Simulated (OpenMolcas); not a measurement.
**Run report: Ac, multiconfigurational calculation (part 2 of 2)**

Continued. System: Ac. Method: state-averaged CASSCF, active space 3 electrons in the shells 6d 7s, basis ANO-RCC-VTZP, DKH2 scalar Hamiltonian, spin-orbit coupling by RASSI with atomic mean-field integrals (OpenMolcas).

Log (extracts), continued:
```
--- RASSI ---
SPIN-FREE ENERGIES:
  (Shifted by EMIN (a.u.) =     -25677.8335648596)

 SF State       Relative EMIN(au)   Rel lowest level(eV)    D:o, cm**(-1)      L_eff

    21             0.0000000000        0.0000000000              0.0000         2.0
    22             0.0000000000        0.0000000000              0.0000         2.0
    23             0.0000000000        0.0000000000              0.0000         2.0
    24             0.0000000000        0.0000000000              0.0000         2.0
    25             0.0000000000        0.0000000000              0.0000         2.0
     6             0.0346449613        0.9427374224           7603.6901         3.0
     7             0.0346449613        0.9427374224           7603.6901         3.0
     1             0.0346449613        0.9427374224           7603.6901         3.0
     2             0.0346449613        0.9427374224           7603.6901         3.0
     3             0.0346449613        0.9427374224           7603.6901         3.0
     4             0.0346449613        0.9427374224           7603.6901         3.0
     5             0.0346449613        0.9427374224           7603.6901         3.0
     8             0.0590139053        1.6058501716          12952.0551         1.0
     9             0.0590139053        1.6058501716          12952.0551         1.0
    10             0.0590139053        1.6058501716          12952.0551         1.0
    26             0.0764198730        2.0794906811          16772.2235         2.0
    27             0.0764198730        2.0794906811          16772.2235         2.0
    28             0.0764198730        2.0794906811          16772.2235         2.0
    29             0.0764198730        2.0794906811          16772.2235         2.0
    30             0.0764198730        2.0794906811          16772.2235         2.0
    31             0.0765169323        2.0821317995          16793.5255         1.0
    32             0.0765169323        2.0821317995          16793.5255         1.0
    33             0.0765169323        2.0821317995          16793.5255         1.0
    34             0.0782244941        2.1285969240          17168.2920         4.0
    35             0.0782244941        2.1285969240          17168.2920         4.0
    36             0.0782244941        2.1285969240          17168.2920         4.0
    37             0.0782244941        2.1285969240          17168.2920         4.0
    38             0.0782244941        2.1285969240          17168.2920         4.0
    39             0.0782244941        2.1285969240          17168.2920         4.0
    40             0.0782244941        2.1285969240          17168.2920         4.0
    41             0.0782244941        2.1285969240          17168.2920         4.0
    42             0.0782244941        2.1285969240          17168.2920         4.0
    43             0.0805623153        2.1922122773          17681.3844         3.0
    44             0.0805623153        2.1922122773          17681.3844         3.0
    45             0.0805623153        2.1922122773          17681.3844         3.0
    46             0.0805623153        2.1922122773          17681.3844         3.0
    47             0.0805623153        2.1922122773          17681.3844         3.0
    48             0.0805623153        2.1922122773          17681.3844         3.0
    49             0.0805623153        2.1922122773          17681.3844         3.0
    13             0.1112514488        3.0273061448          24416.8707         3.0
Eigenvalues of complex Hamiltonian:
   -----------------------------------
  (Shifted by EMIN (a.u.) =     -25677.8335648596)

 SO State       Relative EMIN(au)   Rel lowest level(eV)    D:o, cm**(-1)     J-value

     1            -0.0058813714        0.0000000000              0.0000         1.1
     2            -0.0058813714        0.0000000000              0.0000         1.1
     3            -0.0058813714        0.0000000000              0.0000         1.2
     4            -0.0058813714        0.0000000000              0.0000         1.2
     5             0.0034129302        0.2529108296           2039.8634         2.3
     6             0.0034129302        0.2529108296           2039.8634         2.3
     7             0.0034129302        0.2529108296           2039.8634         2.1
     8             0.0034129302        0.2529108296           2039.8634         2.1
     9             0.0034129302        0.2529108296           2039.8634         1.4
    10             0.0034129302        0.2529108296           2039.8634         1.4
    11             0.0255752272        0.8559776537           6903.9254         1.2
    12             0.0255752272        0.8559776537           6903.9254         1.1
    13             0.0255752272        0.8559776537           6903.9254         1.3
    14             0.0255752272        0.8559776537           6903.9254         1.0
    15             0.0292323090        0.9554919199           7706.5621         1.7
    16             0.0292323090        0.9554919199           7706.5621         1.9
    17             0.0292323090        0.9554919199           7706.5621         1.9
    18             0.0292323090        0.9554919199           7706.5621         2.0
    19             0.0292323090        0.9554919199           7706.5621         2.2
    20             0.0292323090        0.9554919199           7706.5621         2.1
    21             0.0343209658        1.0939613254           8823.3931         3.0
    22             0.0343209658        1.0939613254           8823.3931         2.9
    23             0.0343209658        1.0939613254           8823.3931         2.8
    24             0.0343209658        1.0939613254           8823.3931         2.8
    25             0.0343209658        1.0939613254           8823.3931         2.7
    26             0.0343209658        1.0939613254           8823.3931         2.8
    27             0.0343209658        1.0939613254           8823.3931         2.6
    28             0.0343209658        1.0939613254           8823.3931         2.6
    29             0.0405973478        1.2647503788          10200.8997         3.0
    30             0.0405973478        1.2647503788          10200.8997         3.8
    31             0.0405973478        1.2647503788          10200.8997         3.0
    32             0.0405973478        1.2647503788          10200.8997         3.4
    33             0.0405973478        1.2647503788          10200.8997         3.7
    34             0.0405973478        1.2647503788          10200.8997         3.6
    35             0.0405973478        1.2647503788          10200.8997         3.6
    36             0.0405973478        1.2647503788          10200.8997         4.1
    37             0.0405973478        1.2647503788          10200.8997         4.2
    38             0.0405973478        1.2647503788          10200.8997         3.3
    39             0.0544562182        1.6418694543          13242.5702         0.4
    40             0.0544562182        1.6418694543          13242.5702         0.4
    41             0.0573149989        1.7196608417          13870.0001         1.3
Weights of the five most important spin-orbit-free states for each spin-orbit state.

 SO State  Total energy (au)           Spin-free states, spin, and weights
 -------------------------------------------------------------------------------------------------------
    1        -0.005881      22 0.5  0.3638   23 0.5  0.2819   25 0.5  0.1746   24 0.5  0.1588   21 0.5  0.0147
    2        -0.005881      22 0.5  0.3640   23 0.5  0.2815   25 0.5  0.1746   24 0.5  0.1589   21 0.5  0.0147
    3        -0.005881      21 0.5  0.3827   24 0.5  0.2387   25 0.5  0.2228   23 0.5  0.1160   22 0.5  0.0335
    4        -0.005881      21 0.5  0.3829   24 0.5  0.2386   25 0.5  0.2231   23 0.5  0.1156   22 0.5  0.0337
    5         0.003413      25 0.5  0.5645   21 0.5  0.2172   22 0.5  0.1061   23 0.5  0.0696   24 0.5  0.0348
    6         0.003413      25 0.5  0.5649   21 0.5  0.2176   22 0.5  0.1060   23 0.5  0.0692   24 0.5  0.0346
    7         0.003413      24 0.5  0.4941   21 0.5  0.3324   22 0.5  0.1107   23 0.5  0.0502   25 0.5  0.0047
    8         0.003413      24 0.5  0.4948   21 0.5  0.3314   22 0.5  0.1112   23 0.5  0.0502   25 0.5  0.0047
    9         0.003413      23 0.5  0.4760   22 0.5  0.3780   24 0.5  0.0663   21 0.5  0.0459   25 0.5  0.0260
   10         0.003413      23 0.5  0.4755   22 0.5  0.3787   24 0.5  0.0660   21 0.5  0.0461   25 0.5  0.0259
   11         0.025575       6 1.5  0.2472    1 1.5  0.1984    7 1.5  0.1536    5 1.5  0.1382    4 1.5  0.1018
   12         0.025575       2 1.5  0.2012    4 1.5  0.1762    5 1.5  0.1738    3 1.5  0.1628    7 1.5  0.1405
```

Spin-orbit levels, grouped by J and assigned:

```tsv
Configuration	Level	E (cm⁻¹)	LS purity (%)	Landé g
6d 7s²	²D₃/₂	0	99	0.798
6d 7s²	²D₅/₂	2,040	99	1.200
6d² 7s	⁴F₃/₂	6,904	98	0.406
6d² 7s	⁴F₅/₂	7,707	98	1.030
6d² 7s	⁴F₇/₂	8,823	99	1.238
6d² 7s	⁴F₉/₂	10,200	99	1.332
6d² 7s	⁴P₁/₂	13,240	98	2.652
6d² 7s	⁴P₃/₂	13,870	99	1.723
6d² 7s	⁴P₅/₂	14,350	90	1.560
6d² 7s	J = 3/2 (even, mixed)	17,000	54	1.037
6d² 7s	²P₁/₂	17,370	99	0.690
6d² 7s	²F₅/₂	17,400	69	0.981
6d² 7s	²G₇/₂	18,130	87	0.923
6d² 7s	²G₉/₂	18,580	99	1.115
6d² 7s	²D₅/₂	19,150	65	1.116
6d² 7s	J = 3/2 (even, mixed)	19,380	55	1.102
6d² 7s	²F₇/₂	20,120	86	1.111
6d³	⁴F₃/₂	23,880	99	0.401
6d³	⁴F₅/₂	24,640	100	1.029
```

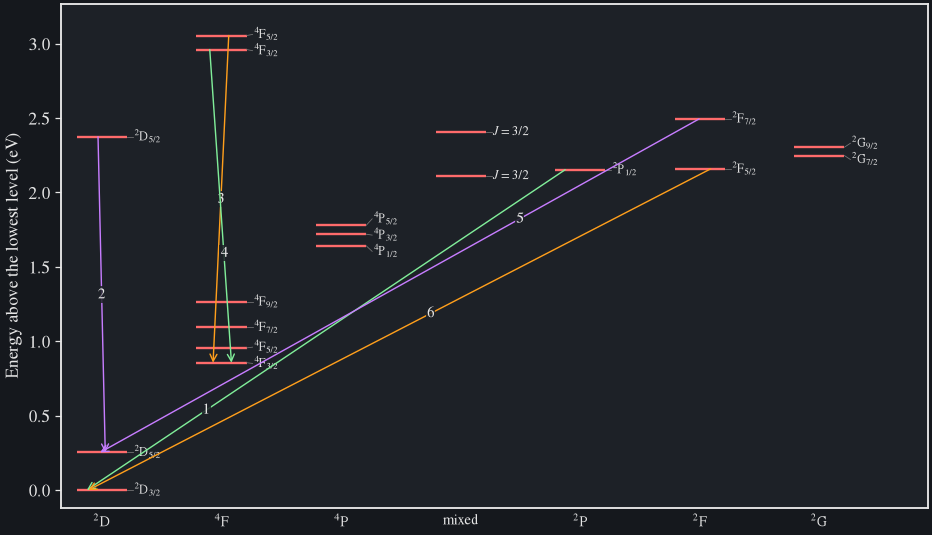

*Levels of Ac I with 6 numbered transitions. Rates are at computed energies.*

| No. | Upper | Lower | Type | λ (vacuum) | A (s⁻¹) |
| --- | --- | --- | --- | --- | --- |
| 1 | 6d² 7s ²P₁/₂ | 6d 7s² ²D₃/₂ | E2 | 576 nm | 21 |
| 2 | 6d² 7s ²D₅/₂ | 6d 7s² ²D₅/₂ | E2 | 584 nm | 12 |
| 3 | 6d³ ⁴F₅/₂ | 6d² 7s ⁴F₃/₂ | E2 | 564 nm | 10 |
| 4 | 6d³ ⁴F₃/₂ | 6d² 7s ⁴F₃/₂ | E2 | 589 nm | 12 |
| 5 | 6d² 7s ²F₇/₂ | 6d 7s² ²D₅/₂ | E2 | 553 nm | 25 |
| 6 | 6d² 7s ²F₅/₂ | 6d 7s² ²D₃/₂ | E2 | 575 nm | 20 |

Line 5 has the largest rate; it falls in the visible region.

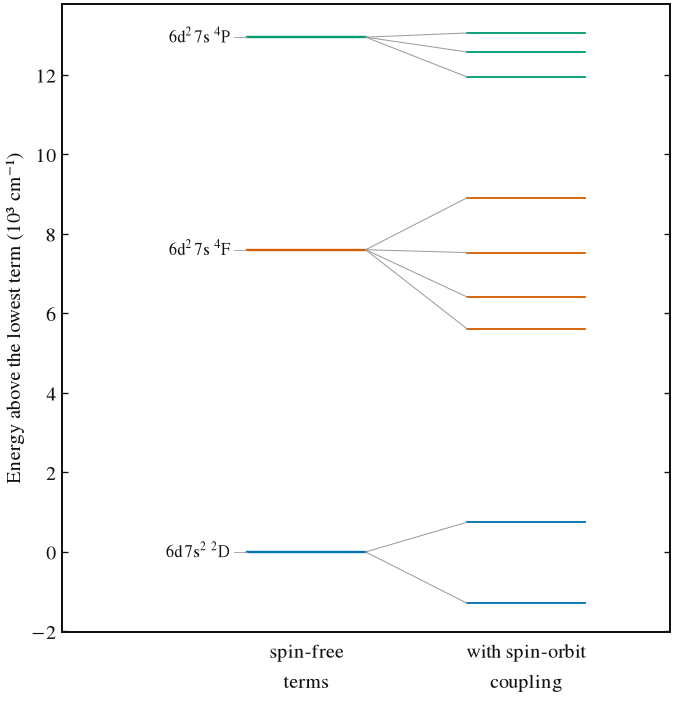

*Terms of neutral actinium without and with spin-orbit coupling; the J values are left off.*

6d 7s² ²D (at 0) splits over 2,040 cm⁻¹ into J = 3/2, 5/2 from the bottom up (normal); 6d² 7s ⁴F (at 7,600 cm⁻¹) splits over 3,300 cm⁻¹ into J = 3/2, 5/2, 7/2, 9/2 from the bottom up (normal); 6d² 7s ⁴P (at 13,000 cm⁻¹) splits over 1,110 cm⁻¹ into J = 1/2, 3/2, 5/2 from the bottom up (normal). The ground level lies 1,290 cm⁻¹ below the lowest term.

Outcome of the run: converged.

The OpenMolcas run behind this took 25 s on one thread of Arm Neoverse V1. The command was `OMP_NUM_THREADS=1 MOLCAS_MEM=2252 MOLCAS_PROJECT=a pymolcas a.inp > a.log`. The host was shared with other jobs.
